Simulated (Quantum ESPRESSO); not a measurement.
# CaHf (Pm-3m): faulty phonon inputs

Wanted: the program's answer to mistakes in the inputs for CaHf (Pm-3m).

Calculated with Quantum ESPRESSO 7.5; DFT LDA, scalar-relativistic, plane waves, PseudoDojo norm-conserving pseudopotentials.

The structure was built from a prototype and need not be the compound's stable phase.

## Step 1: Set-up

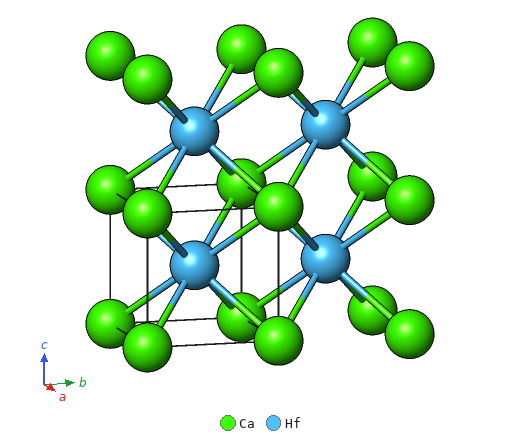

The cell as given, slightly off an axis (calcium green, hafnium blue). 1×2×2 cells are drawn. Some periodic images of atoms are drawn too.

Coordinates:

```cif
data_structure
_symmetry_space_group_name_H-M 'Pm-3m'
_symmetry_Int_Tables_number 221
_cell_length_a 3.7023
_cell_length_b 3.7023
_cell_length_c 3.7023
_cell_angle_alpha 90.000
_cell_angle_beta 90.000
_cell_angle_gamma 90.000
_cell_volume 50.75
loop_
_atom_site_label
_atom_site_type_symbol
_atom_site_symmetry_multiplicity
_atom_site_Wyckoff_symbol
_atom_site_fract_x
_atom_site_fract_y
_atom_site_fract_z
_atom_site_occupancy
Ca1 Ca 1 a 0.00000 0.00000 0.00000 1
Hf1 Hf 1 b 0.50000 0.50000 0.50000 1
```

## Step 2: Self-consistent run for the response

Perturbation theory inherits every error of the wavefunctions, so the threshold is set near the limit of the arithmetic. Occupations are smeared.

The input, scf.in:

```
 &control
    calculation='scf',
    prefix='x',
    outdir='./tmp',
    pseudo_dir='./pseudo',
    tprnfor=.true.,
    tstress=.true.,
 /
 &system
    ibrav=1,
    celldm(1)=6.99633127,
    nat=2,
    ntyp=2,
    ecutwfc=60.0,
    occupations='smearing',
    smearing='gaussian',
    degauss=0.02,
 /
 &electrons
    conv_thr=1.0d-12,
    mixing_beta=0.7,
    electron_maxstep=100,
 /
ATOMIC_SPECIES
 Ca     40.0780  Ca.upf
 Hf    178.4900  Hf.upf
ATOMIC_POSITIONS crystal
 Ca     0.000000000   0.000000000   0.000000000
 Hf     0.500000000   0.500000000   0.500000000
K_POINTS automatic
 8 8 8 0 0 0
```

Launch:

```console
$ OMP_NUM_THREADS=1 mpirun -n 4 pw.x -nk 4 -in scf.in > scf.out
```

The program printed:

```text
[banners, grids, parts of the stress and lines that vanish by symmetry left out]
Program PWSCF v.7.5
     bravais-lattice index     =            1
     lattice parameter (alat)  =       6.9963  a.u.
[...]
kinetic-energy cutoff     =      60.0000  Ry
     charge density cutoff     =     240.0000  Ry
     scf convergence threshold =      1.0E-12
[...]
Exchange-correlation= SLA  PW   NOGX NOGC
                           (   1   4   0   0   0   0   0)
[...]
48 Sym. Ops., with inversion, found
[...]
number of k points=    35  Gaussian smearing, width (Ry)=  0.0200
[...]
End of self-consistent calculation
[...]
the Fermi energy is    10.5713 ev
!    total energy              =    -190.13443545 Ry
[...]
convergence has been achieved in  14 iterations
[...]
atom    1 type  1   force =     0.00000000    0.00000000    0.00000000
     atom    2 type  2   force =     0.00000000    0.00000000    0.00000000
     Total force =     0.000000     Total SCF correction =     0.000000
[...]
total   stress  (Ry/bohr**3)                   (kbar)     P=       -0.02
[...]
XML data file, charge density, pseudopotentials, collected wavefunctions

   JOB DONE.
```

Run time: 11 s. Hardware: 4 MPI ranks of Arm Neoverse V1, shared host; 44 s of CPU time.

Numbers from this step:

* volume per atom: 25.37 Å³
* pressure: -0.002 GPa
* gap on the k-mesh: 0 eV

The cell stands at -0.002 GPa, close enough for phonons.

## Step 3: Phonons on a q mesh

Linear response treats each wavevector in the unit cell, with no supercell; the 2×2×2 mesh fixes the range of the force constants to be had.

The input, ph.in:

```
phonons
 &inputph
    prefix='x',
    outdir='./tmp',
    fildyn='x.dyn',
    tr2_ph=1.0d-18,
    alpha_mix(1)=0.4,
    nmix_ph=8,
    ldisp=.true.,
    nq1=2,
    nq2=2,
    nq3=2,
 /
```

Launch:

```console
$ OMP_NUM_THREADS=1 mpirun -n 4 ph.x -nk 4 -in ph.in > ph.out
```

The program printed:

```text
[banners, grids, parts of the stress and lines that vanish by symmetry left out]
[banner, memory and clock lines left out]
Program PHONON v.7.5

     ./tmp/x.save/

     IMPORTANT: XC functional enforced from input :
     Exchange-correlation= PW
                           (   1   4   0   0   0   0   0)
     Any further DFT definition will be discarded
     Please, verify this is what you really want

     G-vector sticks info

     Reading collected, re-writing distributed wavefunctions in ./tmp/

     Dynamical matrices for ( 2, 2, 2)  uniform grid of q-points
     (   4 q-points):
       N         xq(1)         xq(2)         xq(3)
       1   0.000000000   0.000000000   0.000000000
       2   0.000000000   0.000000000  -0.500000000
       3   0.000000000  -0.500000000  -0.500000000
       4  -0.500000000  -0.500000000  -0.500000000

     Number and degeneracy of irreps per q-point
       N         xq(1)         xq(2)         xq(3)   N irreps
       1   0.000000000   0.000000000   0.000000000       2
        3   3
       2   0.000000000   0.000000000  -0.500000000       4
        1   2   1   2
       3   0.000000000  -0.500000000  -0.500000000       4
        1   1   2   2
       4  -0.500000000  -0.500000000  -0.500000000       2
        3   3

     Calculation of q =    0.0000000   0.0000000   0.0000000

     phonons

     bravais-lattice index     =            1
     lattice parameter (alat)  =       6.9963  a.u.
     unit-cell volume          =     342.4610 (a.u.)^3
     number of atoms/cell      =            2
     number of atomic types    =            2
     kinetic-energy cut-off    =      60.0000  Ry
     charge density cut-off    =     240.0000  Ry
     convergence threshold     =      1.0E-18
     beta                      =       0.4000
     number of iterations used =            8
     Exchange-correlation= PW
                           (   1   4   0   0   0   0   0)

     celldm(1)=    6.99633  celldm(2)=    0.00000  celldm(3)=    0.00000
     celldm(4)=    0.00000  celldm(5)=    0.00000  celldm(6)=    0.00000

     crystal axes: (cart. coord. in units of alat)
               a(1) = (  1.0000  0.0000  0.0000 )
               a(2) = (  0.0000  1.0000  0.0000 )
               a(3) = (  0.0000  0.0000  1.0000 )

     reciprocal axes: (cart. coord. in units 2 pi/alat)
               b(1) = (  1.0000  0.0000  0.0000 )
               b(2) = (  0.0000  1.0000  0.0000 )
               b(3) = (  0.0000  0.0000  1.0000 )

     Atoms inside the unit cell:

     Cartesian axes

     site n.  atom      mass           positions (alat units)
        1  Ca     40.0780   tau(    1) = (    0.00000    0.00000    0.00000  )
        2  Hf    178.4900   tau(    2) = (    0.50000    0.50000    0.50000  )

     Computing dynamical matrix for
                    q = (   0.0000000   0.0000000   0.0000000 )

     49 Sym.Ops. (with q -> -q+G )

     G cutoff =  297.5721  (  21559 G-vectors)     FFT grid: ( 36, 36, 36)

     number of k points=    35  Gaussian smearing, width (Ry)=  0.0200

     PseudoPot. # 1 for Ca read from file:
     ./pseudo/Ca.upf
     Pseudo is Norm-conserving + core correction, Zval = 10.0
     Using radial grid of 1724 points,  6 beta functions with:
                l(1) =   0
                l(2) =   0
                l(3) =   1
                l(4) =   1
                l(5) =   2
                l(6) =   2

     PseudoPot. # 2 for Hf read from file:
     ./pseudo/Hf.upf
     Pseudo is Norm-conserving + core correction, Zval = 12.0
     Using radial grid of 1618 points,  8 beta functions with:
                l(1) =   0
                l(2) =   0
                l(3) =   1
                l(4) =   1
                l(5) =   2
                l(6) =   2
                l(7) =   3
                l(8) =   3

     Mode symmetry, O_h (m-3m)  point group:

     Atomic displacements:
     There are    2 irreducible representations

     Representation     1      3 modes -  To be done

     Representation     2      3 modes -  To be done

     Alpha used in Ewald sum =   2.3000

     Representation #   1 modes #   1   2   3

     Self-consistent Calculation
      iter #   1   av.it.:   6.6
      thresh= 1.000E-02 alpha_mix =  0.400 |ddv_scf|^2 =  2.397E-06
      iter #   2   av.it.:  11.0
      thresh= 1.548E-04 alpha_mix =  0.400 |ddv_scf|^2 =  3.882E-08
      iter #   3   av.it.:  11.3
      thresh= 1.970E-05 alpha_mix =  0.400 |ddv_scf|^2 =  4.133E-09
      iter #   4   av.it.:  11.5
      thresh= 6.429E-06 alpha_mix =  0.400 |ddv_scf|^2 =  1.885E-10
      iter #   5   av.it.:  12.6
      thresh= 1.373E-06 alpha_mix =  0.400 |ddv_scf|^2 =  2.565E-12
      iter #   6   av.it.:  12.8
      thresh= 1.601E-07 alpha_mix =  0.400 |ddv_scf|^2 =  6.130E-14
      iter #   7   av.it.:  11.9
      thresh= 2.476E-08 alpha_mix =  0.400 |ddv_scf|^2 =  1.262E-14
      iter #   8   av.it.:  12.2
      thresh= 1.123E-08 alpha_mix =  0.400 |ddv_scf|^2 =  4.859E-17
      iter #   9   av.it.:  12.8
      thresh= 6.971E-10 alpha_mix =  0.400 |ddv_scf|^2 =  3.270E-19

     End of self-consistent calculation

     Convergence has been achieved

     Representation #   2 modes #   4   5   6

     Self-consistent Calculation
      iter #   1   av.it.:   6.1
      thresh= 1.000E-02 alpha_mix =  0.400 |ddv_scf|^2 =  2.325E-06
      iter #   2   av.it.:  10.9
      thresh= 1.525E-04 alpha_mix =  0.400 |ddv_scf|^2 =  3.534E-08
      iter #   3   av.it.:  11.4
      thresh= 1.880E-05 alpha_mix =  0.400 |ddv_scf|^2 =  4.390E-09
      iter #   4   av.it.:  11.5
      thresh= 6.626E-06 alpha_mix =  0.400 |ddv_scf|^2 =  2.854E-10
      iter #   5   av.it.:  12.3
      thresh= 1.689E-06 alpha_mix =  0.400 |ddv_scf|^2 =  1.533E-12
[...]
End of self-consistent calculation

     Convergence has been achieved

     Number of q in the star =    1
     List of q in the star:
          1   0.000000000   0.000000000   0.000000000

     Diagonalizing the dynamical matrix

     q = (    0.000000000   0.000000000   0.000000000 )

 **************************************************************************
     freq (    1) =       0.027341 [THz] =       0.912013 [cm-1]
     freq (    2) =       0.027341 [THz] =       0.912013 [cm-1]
     freq (    3) =       0.027341 [THz] =       0.912013 [cm-1]
     freq (    4) =       5.512515 [THz] =     183.877697 [cm-1]
     freq (    5) =       5.512515 [THz] =     183.877697 [cm-1]
     freq (    6) =       5.512515 [THz] =     183.877697 [cm-1]
 **************************************************************************

     Mode symmetry, O_h (m-3m)  point group:

     freq (   1-   3) =          0.9  [cm-1]   --> T_1u G_15  G_4- I
     freq (   4-   6) =        183.9  [cm-1]   --> T_1u G_15  G_4- I

     Calculation of q =    0.0000000   0.0000000  -0.5000000
     [... set-up and bands at k+q left out ...]

     Mode symmetry, D_4h(4/mmm) point group:

     Atomic displacements:
     There are    4 irreducible representations

     Representation     1      1 modes -  To be done

     Representation     2      2 modes -  To be done

     Representation     3      1 modes -  To be done

     Representation     4      2 modes -  To be done

     Message from routine init_vloc:
     Interpolation table for Vloc re-allocated

     Alpha used in Ewald sum =   2.3000

     Representation #   1 mode #   1

     Self-consistent Calculation

[...]
End of self-consistent calculation

     Convergence has been achieved

     Representation #   2 modes #   2   3

     Self-consistent Calculation

[...]
End of self-consistent calculation

     Convergence has been achieved

     Representation #   3 mode #   4

     Self-consistent Calculation

[...]
End of self-consistent calculation

     Convergence has been achieved

     Representation #   4 modes #   5   6

     Self-consistent Calculation

[...]
End of self-consistent calculation

     Convergence has been achieved

     Number of q in the star =    3
     List of q in the star:
          1   0.000000000   0.000000000  -0.500000000
          2   0.000000000  -0.500000000   0.000000000
          3  -0.500000000   0.000000000   0.000000000

     Diagonalizing the dynamical matrix

     q = (    0.000000000   0.000000000  -0.500000000 )

 **************************************************************************
     freq (    1) =      -1.273897 [THz] =     -42.492639 [cm-1]
     freq (    2) =       2.286852 [THz] =      76.281170 [cm-1]
     freq (    3) =       2.286852 [THz] =      76.281170 [cm-1]
     freq (    4) =       4.443977 [THz] =     148.235110 [cm-1]
     freq (    5) =       4.443977 [THz] =     148.235110 [cm-1]
     freq (    6) =       5.567575 [THz] =     185.714325 [cm-1]
 **************************************************************************

     Mode symmetry, D_4h(4/mmm) point group:

     freq (   1-   1) =        -42.5  [cm-1]   --> A_1g X_1  M_1
     freq (   2-   3) =         76.3  [cm-1]   --> E_g  X_5  M_5
     freq (   4-   5) =        148.2  [cm-1]   --> E_u  X_5' M_5'
     freq (   6-   6) =        185.7  [cm-1]   --> A_2u X_4' M_4'

     Calculation of q =    0.0000000  -0.5000000  -0.5000000
     [... set-up and bands at k+q left out ...]

     Mode symmetry, D_4h(4/mmm) point group:

     Atomic displacements:
     There are    4 irreducible representations

     Representation     1      1 modes -  To be done

     Representation     2      1 modes -  To be done

     Representation     3      2 modes -  To be done

     Representation     4      2 modes -  To be done

     Alpha used in Ewald sum =   2.3000

     Representation #   1 mode #   1

     Self-consistent Calculation

[...]
End of self-consistent calculation

     Convergence has been achieved

     Representation #   2 mode #   2

     Self-consistent Calculation

[...]
End of self-consistent calculation

     Convergence has been achieved

     Representation #   3 modes #   3   4

     Self-consistent Calculation

[...]
End of self-consistent calculation

     Convergence has been achieved

     Representation #   4 modes #   5   6

     Self-consistent Calculation

[...]
End of self-consistent calculation

     Convergence has been achieved

     Number of q in the star =    3
     List of q in the star:
          1   0.000000000  -0.500000000  -0.500000000
          2  -0.500000000  -0.500000000   0.000000000
          3  -0.500000000   0.000000000  -0.500000000

     Diagonalizing the dynamical matrix

     q = (    0.000000000  -0.500000000  -0.500000000 )

 **************************************************************************
     freq (    1) =      -2.248696 [THz] =     -75.008437 [cm-1]
     freq (    2) =      -2.248696 [THz] =     -75.008437 [cm-1]
     freq (    3) =       2.509997 [THz] =      83.724485 [cm-1]
     freq (    4) =       4.406139 [THz] =     146.972975 [cm-1]
     freq (    5) =       5.783486 [THz] =     192.916336 [cm-1]
     freq (    6) =       5.783486 [THz] =     192.916336 [cm-1]
 **************************************************************************

     Mode symmetry, D_4h(4/mmm) point group:

     freq (   1-   2) =        -75.0  [cm-1]   --> E_u  X_5' M_5'
     freq (   3-   3) =         83.7  [cm-1]   --> B_1u X_2' M_2'
     freq (   4-   4) =        147.0  [cm-1]   --> A_2u X_4' M_4'
     freq (   5-   6) =        192.9  [cm-1]   --> E_u  X_5' M_5'

     Calculation of q =   -0.5000000  -0.5000000  -0.5000000
     [... set-up and bands at k+q left out ...]

     Mode symmetry, O_h (m-3m)  point group:

     Atomic displacements:
     There are    2 irreducible representations

     Representation     1      3 modes -  To be done

     Representation     2      3 modes -  To be done

     Alpha used in Ewald sum =   2.3000

     Representation #   1 modes #   1   2   3

     Self-consistent Calculation

[...]
End of self-consistent calculation

     Convergence has been achieved

     Representation #   2 modes #   4   5   6

     Self-consistent Calculation

[...]
iter #   4   av.it.:  11.9
      thresh= 7.784E-06 alpha_mix =  0.400 |ddv_scf|^2 =  3.104E-10

      iter #   5   av.it.:  11.9
      thresh= 1.762E-06 alpha_mix =  0.400 |ddv_scf|^2 =  2.333E-12

      iter #   6   av.it.:  12.0
      thresh= 1.527E-07 alpha_mix =  0.400 |ddv_scf|^2 =  4.315E-13

      iter #   7   av.it.:  12.4
      thresh= 6.569E-08 alpha_mix =  0.400 |ddv_scf|^2 =  6.767E-15

      iter #   8   av.it.:  12.6
      thresh= 8.226E-09 alpha_mix =  0.400 |ddv_scf|^2 =  5.943E-18

      iter #   9   av.it.:  12.4
      thresh= 2.438E-10 alpha_mix =  0.400 |ddv_scf|^2 =  1.549E-18

      iter #  10   av.it.:  12.7
      thresh= 1.245E-10 alpha_mix =  0.400 |ddv_scf|^2 =  1.017E-21

     End of self-consistent calculation

     Convergence has been achieved

     Number of q in the star =    1
     List of q in the star:
          1  -0.500000000  -0.500000000  -0.500000000

     Diagonalizing the dynamical matrix

     q = (   -0.500000000  -0.500000000  -0.500000000 )

 **************************************************************************
     freq (    1) =       1.492618 [THz] =      49.788379 [cm-1]
     freq (    2) =       1.492618 [THz] =      49.788379 [cm-1]
     freq (    3) =       1.492618 [THz] =      49.788379 [cm-1]
     freq (    4) =       5.314813 [THz] =     177.283095 [cm-1]
     freq (    5) =       5.314813 [THz] =     177.283095 [cm-1]
     freq (    6) =       5.314813 [THz] =     177.283095 [cm-1]
 **************************************************************************

     Mode symmetry, O_h (m-3m)  point group:

     freq (   1-   3) =         49.8  [cm-1]   --> T_2g G_25' G_5+
     freq (   4-   6) =        177.3  [cm-1]   --> T_1u G_15  G_4-


[key lines of the parts left out:]
the Fermi energy is    10.5713 ev
```

It took 12 min on 4 MPI ranks; 48 min of CPU time.

Read from the output:

| Quantity | Value |
| --- | --- |
| largest acoustic frequency at the zone centre before the sum rule | 0.91 cm⁻¹ |
| highest optical zone-centre mode (no LO-TO term) | 183.9 cm⁻¹ |
| lowest optical zone-centre mode | 183.9 cm⁻¹ |
| lowest mode on the q mesh (acoustic ones at the zone centre apart) | -75.01 cm⁻¹ |

Frequencies (cm⁻¹) at each irreducible wavevector; negative means imaginary. Frequencies by wavevector:

| q (fractions) | star | mode 1 | mode 2 | mode 3 | mode 4 | mode 5 | mode 6 |
| --- | --- | --- | --- | --- | --- | --- | --- |
| 0 0 0 | 1 | 0.91 | 0.91 | 0.91 | 183.9 | 183.9 | 183.9 |
| 0 0 -0.5 | 3 | -42.49 | 76.28 | 76.28 | 148.2 | 148.2 | 185.7 |
| 0 -0.5 -0.5 | 3 | -75.01 | -75.01 | 83.72 | 147 | 192.9 | 192.9 |
| -0.5 -0.5 -0.5 | 1 | 49.79 | 49.79 | 49.79 | 177.3 | 177.3 | 177.3 |

The acoustic modes at Γ come out as far as 0.9 cm⁻¹ from zero, where they should vanish, a small numerical error.

(Part 1 of 2 ends here.)

[Host names and launcher messages were left out of these logs when they were recorded.]

[Logs are printed without paths, hosts, clocks, repeated set-up lines and the standing remarks that a program may print on its own settings, such as how far it seeks lower states.]

[Hosts, paths, dates, database ids (printed as entryN), source tags and the programs' standing remarks are cut or masked in the printed files.]
